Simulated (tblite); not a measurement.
**C4H6FO2S (charge −1): saddle-point search**

C4H6FO2S, charge −1, computed with GFN2-xTB saddle search (eigenvector following) and harmonic vibrations, gas phase (tblite 0.8.0).

The run did not end well.

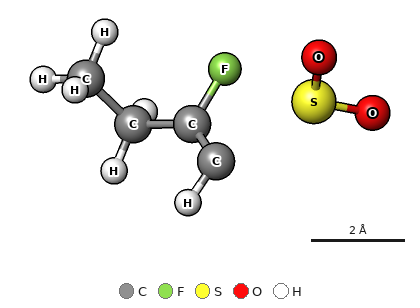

Figure 1. The starting structure (ball-and-stick view, seen at a tilt). Sticks are drawn by distance; a stretched bond gets none, so the picture shows separate pieces.

### Input
```
{"job": {"xc": "GFN2-xTB", "basis": "xTB", "kind": "saddle"}, "charge": -1, "multiplicity": 1}
C     -2.170396     0.297563     0.016975
C     -1.169958    -0.844436    -0.164821
C      0.262589    -0.360812     0.010406
F      0.609732     0.368915    -1.164602
C      1.155995    -0.468257     0.959001
S      3.037656     0.800578    -0.166416
O      4.087117     0.159990    -0.962875
O      3.269914     2.229953     0.049781
H     -3.201069    -0.050497    -0.087226
H     -1.987817     1.067980    -0.730062
H     -2.052518     0.744961     1.003599
H     -1.364280    -1.629974     0.571739
H     -1.288386    -1.273127    -1.167261
H      0.811420    -1.042836     1.831763
```

The first line tells a small driver script what to run in tblite; the rest is the geometry in Å.

Machine: 1 CPU thread, shared host.

Launch command:
```bash
OMP_NUM_THREADS=1 python <driver script> task.json out
```

### What the program printed
```
step      E/eV     max force
  0    -757.95891   2.0902
  1    -758.16389   1.5906
  2    -758.30711   1.1328
  3    -758.43771   1.5868
  4    -758.62397   1.4542
  5    -758.76900   1.5075
  6    -758.92062   1.1252
  7    -759.06189   1.0304
  8    -759.21527   0.9162
  9    -759.29079   0.6442
 10    -759.39462   0.9936
 11    -759.52925   0.6582
 12    -759.63431   0.5303
 13    -759.73310   0.4875
 14    -759.79592   0.6297
 15    -759.84242   0.3912
 16    -759.87408   0.3264
 17    -759.89357   0.4492
 18    -759.92148   0.2264
 19    -759.92818   0.5618
 20    -759.92972   0.1466
 21    -759.93615   0.1034
 22    -759.94050   0.1916
 23    -759.93875   0.0715
 24    -759.94117   0.0782
 25    -759.94254   0.0955
 26    -759.94346   0.0778
 27    -759.94355   0.1301
 28    -759.94319   0.0388
 29    -759.94197   0.1947
 30    -759.94336   0.0150
 31    -759.94294   0.0416
 32    -759.94334   0.0092
 33    -759.94306   0.0210
 34    -759.94273   0.0055
 35    -759.94224   0.0255
 36    -759.94254   0.0058
 37    -759.94234   0.0066
 38    -759.94214   0.0066
 39    -759.94193   0.0066
 40    -759.94172   0.0063
 41    -759.94142   0.0066
 42    -759.94111   0.0071
 43    -759.94079   0.0066
 44    -759.94033   0.0086
 45    -759.93987   0.0099
 46    -759.93940   0.0099
 47    -759.93869   0.0083
 48    -759.93767   0.0156
 49    -759.93661   0.0157
 50    -759.93538   0.0906
 51    -759.93620   0.0099
 52    -759.93559   0.0097
 53    -759.93471   0.0127
 54    -759.93383   0.0178
 55    -759.93291   0.0514
 56    -759.93351   0.0102
 57    -759.93301   0.0082
 58    -759.93229   0.0103
 59    -759.93157   0.0110
 60    -759.93084   0.0107
 61    -759.92982   0.0103
 62    -759.92837   0.0175
 63    -759.92693   0.0203
 64    -759.92551   0.0253
 65    -759.92431   0.0713
 66    -759.92515   0.0122
 67    -759.92441   0.0131
 68    -759.92366   0.0118
 69    -759.92259   0.0179
 70    -759.92100   0.0660
lowest wavenumbers (cm-1): -23.1 37.4 53.0 97.8 181.4 200.7
```

### Trajectory as extended XYZ (Å, eV, eV/Å), 12 frames, from step=0 to step=70
```
14
Properties=species:S:1:pos:R:3:forces:R:3 step=0 energy=-757.95891
C    -2.1704    0.2976    0.0170   -0.0090   0.0080  -0.0070
C    -1.1700   -0.8444   -0.1648   -0.0080   0.0100   0.0060
C     0.2626   -0.3608    0.0104    0.0030  -0.0080   0.0130
F     0.6097    0.3689   -1.1646    0.0030   0.0100  -0.0200
C     1.1560   -0.4683    0.9590    0.3020  -0.0830   0.4010
S     3.0377    0.8006   -0.1664   -1.1660   0.3690  -1.6950
O     4.0871    0.1600   -0.9629    0.4250  -0.1130   0.6680
O     3.2699    2.2300    0.0498    0.4480  -0.1750   0.6300
H    -3.2011   -0.0505   -0.0872    0.0060  -0.0080  -0.0060
H    -1.9878    1.0680   -0.7301    0.0040   0.0080   0.0100
H    -2.0525    0.7450    1.0036   -0.0010  -0.0130  -0.0120
H    -1.3643   -1.6300    0.5717   -0.0060   0.0010  -0.0030
H    -1.2884   -1.2731   -1.1673   -0.0050  -0.0060   0.0190
H     0.8114   -1.0428    1.8318    0.0080  -0.0010  -0.0030
14
Properties=species:S:1:pos:R:3:forces:R:3 step=6 energy=-758.92062
C    -2.1257    0.3303   -0.0166    0.0110  -0.0140   0.0300
C    -1.1667   -0.8624   -0.1055    0.0310   0.0250   0.0350
C     0.2739   -0.3828    0.0140    0.0320   0.0930  -0.1500
F     0.4604    0.3328   -1.1833   -0.1780   0.0010  -0.1820
C     1.2841   -0.4546    0.8510    0.0850   0.2280  -0.3990
S     2.7857    0.8537   -0.3769    0.0480   0.9450   0.1370
O     3.9883    0.1370   -0.8337   -0.1260  -0.3580   0.5290
O     3.1540    2.1022    0.3562   -0.3110  -1.0810   0.0280
H    -3.1664    0.0096   -0.0953    0.0250  -0.0200   0.0070
H    -1.9177    1.0283   -0.8275    0.0080  -0.0470   0.0720
H    -1.9915    0.8594    0.9265   -0.0100  -0.0520  -0.0040
H    -1.4319   -1.6283    0.6254    0.1420   0.0600   0.1300
H    -1.2527   -1.2959   -1.1095   -0.0910  -0.1090   0.0950
H     1.1063   -1.0294    1.7751    0.3310   0.3280  -0.3290
14
Properties=species:S:1:pos:R:3:forces:R:3 step=12 energy=-759.63431
C    -2.0579    0.3439    0.0294    0.0070  -0.0110   0.0240
C    -1.1611   -0.8887   -0.1275    0.0400   0.0080   0.0100
C     0.2801   -0.4247   -0.1944    0.0170   0.0650  -0.1090
F     0.4419    0.0730   -1.4852   -0.0760   0.0200  -0.1090
C     1.3089   -0.3068    0.6163   -0.1190   0.0560  -0.1700
S     2.6582    0.9158   -0.3177    0.4850   0.0480   0.2090
O     3.8243    0.0481   -0.6315   -0.3550   0.0820   0.2480
O     2.9930    1.9422    0.7106   -0.2110  -0.4440  -0.0660
H    -3.1150    0.0746    0.0409    0.0240  -0.0360   0.0090
H    -1.8816    1.0232   -0.8032   -0.0160  -0.0100   0.0380
H    -1.8167    0.8708    0.9514   -0.0180  -0.0400  -0.0090
H    -1.3510   -1.6122    0.6682    0.1690   0.0940   0.0750
H    -1.3838   -1.3636   -1.0899   -0.0520  -0.0710   0.1060
H     1.2607   -0.6956    1.6325    0.1060   0.2390  -0.2560
14
Properties=species:S:1:pos:R:3:forces:R:3 step=19 energy=-759.92818
C    -2.0903    0.3066    0.1229    0.0150  -0.0160  -0.0300
C    -1.1332   -0.8475   -0.1859    0.0030   0.0110   0.0100
C     0.2448   -0.3117   -0.4946   -0.0330   0.0030  -0.0160
F     0.3299    0.0490   -1.8259   -0.0320  -0.0080   0.0350
C     1.2729   -0.1187    0.2986    0.0640  -0.0010  -0.0590
S     2.8741    0.8222   -0.2478    0.3750  -0.2420   0.2730
O     3.9281   -0.2278   -0.0573   -0.4270   0.3630  -0.0390
O     2.8926    1.8487    0.8377    0.0060  -0.1350  -0.1630
H    -3.0988   -0.0572    0.3191    0.0020  -0.0160  -0.0040
H    -2.1235    0.9949   -0.7198   -0.0140  -0.0170   0.0130
H    -1.7377    0.8535    0.9938    0.0020   0.0140   0.0150
H    -1.0773   -1.5262    0.6694    0.0130   0.0450  -0.0410
H    -1.4993   -1.4055   -1.0536    0.0130   0.0030   0.0360
H     1.2176   -0.3803    1.3436    0.0140  -0.0040  -0.0300
14
Properties=species:S:1:pos:R:3:forces:R:3 step=25 energy=-759.94254
C    -2.1005    0.3091    0.1166   -0.0090   0.0020  -0.0040
C    -1.1265   -0.8337   -0.1752    0.0020  -0.0010   0.0020
C     0.2373   -0.2874   -0.5197   -0.0020   0.0040   0.0010
F     0.2680    0.1291   -1.8357   -0.0060   0.0080   0.0060
C     1.2964   -0.1448    0.2431    0.0080   0.0010  -0.0120
S     2.9109    0.8013   -0.2302    0.0660  -0.0320   0.0600
O     3.9434   -0.2351    0.0508   -0.0740   0.0600  -0.0060
O     2.8498    1.8463    0.8325    0.0060  -0.0380  -0.0460
H    -3.0919   -0.0728    0.3623    0.0110   0.0000  -0.0050
H    -2.1812    0.9598   -0.7521   -0.0050  -0.0100   0.0100
H    -1.7331    0.9011    0.9523   -0.0100  -0.0010  -0.0040
H    -1.0400   -1.4825    0.6984    0.0040   0.0100  -0.0050
H    -1.4982   -1.4269   -1.0163    0.0050   0.0000   0.0070
H     1.2654   -0.4634    1.2732    0.0040  -0.0030  -0.0060
14
Properties=species:S:1:pos:R:3:forces:R:3 step=31 energy=-759.94294
C    -2.0910    0.3114    0.1439   -0.0010   0.0000  -0.0020
C    -1.1274   -0.8275   -0.1931    0.0000   0.0000   0.0020
C     0.2369   -0.2862   -0.5438   -0.0010   0.0020   0.0000
F     0.2627    0.1409   -1.8561   -0.0010   0.0040   0.0020
C     1.3021   -0.1652    0.2143    0.0040   0.0030   0.0000
S     2.9366    0.7539   -0.2375    0.0170   0.0000   0.0380
O     3.9459   -0.2316    0.2379   -0.0260   0.0260  -0.0170
O     2.7836    1.9066    0.6964    0.0100  -0.0320  -0.0210
H    -3.0792   -0.0741    0.3954   -0.0010  -0.0010  -0.0020
H    -2.1839    0.9850   -0.7054   -0.0020  -0.0030  -0.0010
H    -1.7086    0.8798    0.9889   -0.0040   0.0000  -0.0040
H    -1.0324   -1.4991    0.6621    0.0010   0.0030   0.0010
H    -1.5152   -1.3970   -1.0432    0.0020  -0.0010   0.0030
H     1.2700   -0.4970    1.2403    0.0020   0.0000   0.0000
14
Properties=species:S:1:pos:R:3:forces:R:3 step=38 energy=-759.94214
C    -2.0833    0.3130    0.1522   -0.0020  -0.0010  -0.0020
C    -1.1292   -0.8291   -0.2004    0.0000   0.0000   0.0010
C     0.2377   -0.2936   -0.5504    0.0000   0.0020   0.0010
F     0.2708    0.1210   -1.8665   -0.0010   0.0040   0.0030
C     1.2990   -0.1669    0.2122    0.0000   0.0010   0.0010
S     2.9351    0.7504   -0.2372    0.0010   0.0000   0.0010
O     3.9426   -0.2230    0.2638   -0.0010  -0.0020  -0.0060
O     2.7683    1.9162    0.6764    0.0050  -0.0030   0.0030
H    -3.0730   -0.0681    0.4047   -0.0010  -0.0020  -0.0020
H    -2.1755    0.9958   -0.6897   -0.0020  -0.0020  -0.0030
H    -1.6929    0.8703    1.0009   -0.0040   0.0010  -0.0030
H    -1.0363   -1.5101    0.6476    0.0010   0.0020   0.0020
H    -1.5239   -1.3869   -1.0548    0.0020  -0.0020   0.0020
H     1.2606   -0.4889    1.2411    0.0020  -0.0010   0.0000
14
Properties=species:S:1:pos:R:3:forces:R:3 step=44 energy=-759.94033
C    -2.0687    0.3152    0.1686   -0.0010  -0.0010  -0.0020
C    -1.1326   -0.8320   -0.2149    0.0000   0.0010   0.0020
C     0.2393   -0.3076   -0.5630    0.0000   0.0020   0.0010
F     0.2880    0.0795   -1.8869   -0.0020   0.0050   0.0030
C     1.2920   -0.1668    0.2091    0.0010   0.0010   0.0010
S     2.9322    0.7441   -0.2368    0.0030   0.0010   0.0050
O     3.9347   -0.2097    0.3101   -0.0030   0.0010  -0.0080
O     2.7432    1.9345    0.6404    0.0050  -0.0060   0.0010
H    -3.0611   -0.0580    0.4225   -0.0010  -0.0020  -0.0020
H    -2.1593    1.0162   -0.6584   -0.0020  -0.0030  -0.0030
H    -1.6634    0.8501    1.0246   -0.0040   0.0020  -0.0040
H    -1.0444   -1.5317    0.6185    0.0010   0.0030   0.0030
H    -1.5401   -1.3666   -1.0779    0.0030  -0.0020   0.0030
H     1.2401   -0.4672    1.2440    0.0020  -0.0010  -0.0010
14
Properties=species:S:1:pos:R:3:forces:R:3 step=50 energy=-759.93538
C    -2.0404    0.3151    0.2052    0.0000   0.0010  -0.0040
C    -1.1398   -0.8356   -0.2469   -0.0010  -0.0010   0.0040
C     0.2423   -0.3317   -0.5879   -0.0080   0.0000  -0.0020
F     0.3276   -0.0085   -1.9264   -0.0030   0.0080  -0.0070
C     1.2746   -0.1574    0.2045    0.0170   0.0060   0.0010
S     2.9310    0.7257   -0.2367    0.0320   0.0110   0.0840
O     3.9106   -0.1883    0.4145   -0.0550   0.0540  -0.0450
O     2.7068    1.9736    0.5505    0.0200  -0.0740  -0.0370
H    -3.0375   -0.0455    0.4585   -0.0020  -0.0010  -0.0030
H    -2.1265    1.0570   -0.5858   -0.0020  -0.0070  -0.0010
H    -1.6081    0.7989    1.0782   -0.0050   0.0010  -0.0070
H    -1.0627   -1.5773    0.5513    0.0010   0.0060   0.0010
H    -1.5706   -1.3172   -1.1292    0.0040  -0.0010   0.0070
H     1.1925   -0.4088    1.2502    0.0050  -0.0040   0.0090
14
Properties=species:S:1:pos:R:3:forces:R:3 step=57 energy=-759.93301
C    -2.0315    0.3074    0.2241   -0.0020   0.0000  -0.0030
C    -1.1427   -0.8371   -0.2646    0.0000   0.0000   0.0020
C     0.2437   -0.3377   -0.5980    0.0000   0.0020   0.0010
F     0.3566   -0.0673   -1.9464   -0.0030   0.0070   0.0030
C     1.2578   -0.1263    0.2090    0.0020  -0.0010   0.0010
S     2.9326    0.7194   -0.2367    0.0010   0.0010   0.0030
O     3.8873   -0.1997    0.4400    0.0010   0.0000  -0.0080
O     2.7310    1.9871    0.5208    0.0030  -0.0040   0.0050
H    -3.0302   -0.0526    0.4721   -0.0020  -0.0010  -0.0030
H    -2.1158    1.0725   -0.5446   -0.0030  -0.0040  -0.0050
H    -1.5915    0.7629    1.1083   -0.0040   0.0030  -0.0050
H    -1.0709   -1.6019    0.5122    0.0020   0.0040   0.0040
H    -1.5806   -1.2899   -1.1583    0.0030  -0.0030   0.0050
H     1.1543   -0.3368    1.2622    0.0040  -0.0040  -0.0010
14
Properties=species:S:1:pos:R:3:forces:R:3 step=63 energy=-759.92693
C    -2.0100    0.2946    0.2632    0.0020   0.0010  -0.0040
C    -1.1495   -0.8373   -0.2992   -0.0020   0.0000   0.0020
C     0.2467   -0.3527   -0.6180    0.0070   0.0040   0.0010
F     0.4119   -0.1817   -1.9777   -0.0040   0.0060   0.0190
C     1.2290   -0.0791    0.2096   -0.0060  -0.0040  -0.0030
S     2.9353    0.7022   -0.2363    0.0020   0.0030   0.0130
O     3.8449   -0.2055    0.5149   -0.0050   0.0080  -0.0120
O     2.7539    2.0156    0.4446    0.0040  -0.0140   0.0000
H    -3.0131   -0.0602    0.5011   -0.0010   0.0000  -0.0020
H    -2.0870    1.1045   -0.4591   -0.0020  -0.0080  -0.0010
H    -1.5534    0.6906    1.1675   -0.0060   0.0020  -0.0100
H    -1.0919   -1.6482    0.4320    0.0010   0.0080   0.0010
H    -1.6033   -1.2290   -1.2135    0.0040  -0.0020   0.0100
H     1.0865   -0.2138    1.2710    0.0050  -0.0050  -0.0130
14
Properties=species:S:1:pos:R:3:forces:R:3 step=70 energy=-759.92100
C    -2.0094    0.2645    0.2985   -0.0010   0.0000  -0.0040
C    -1.1503   -0.8338   -0.3273    0.0010   0.0020   0.0060
C     0.2479   -0.3408   -0.6290    0.0120   0.0050   0.0130
F     0.4670   -0.2813   -1.9906   -0.0010   0.0070   0.0100
C     1.1923    0.0201    0.2093    0.0000  -0.0030  -0.0180
S     2.9507    0.6794   -0.2401    0.0060   0.0210   0.0470
O     3.7769   -0.2672    0.5609   -0.0250   0.0370  -0.0270
O     2.8669    2.0305    0.3840    0.0030  -0.0640  -0.0160
H    -3.0119   -0.1046    0.5165    0.0020   0.0020  -0.0030
H    -2.0879    1.1137   -0.3768   -0.0020  -0.0040  -0.0030
H    -1.5546    0.6098    1.2237   -0.0020   0.0040  -0.0050
H    -1.0945   -1.6844    0.3583    0.0020   0.0050   0.0030
H    -1.6073   -1.1755   -1.2594    0.0000  -0.0030   0.0040
H     1.0141   -0.0304    1.2722    0.0040  -0.0080  -0.0050
```

### What the run reported

| quantity | value |
| --- | --- |
| outcome | not converged |
| total energy | −759.9210 eV |
| point group | C1 |
| wall time | 13 s |
| peak memory | 0.2 GiB |

### What went wrong

The run did not converge. At least one of its steps failed, so the values that rest on that step are not results.

Hardware: one thread of Intel Xeon Platinum 8259CL. The machine was shared with other jobs.
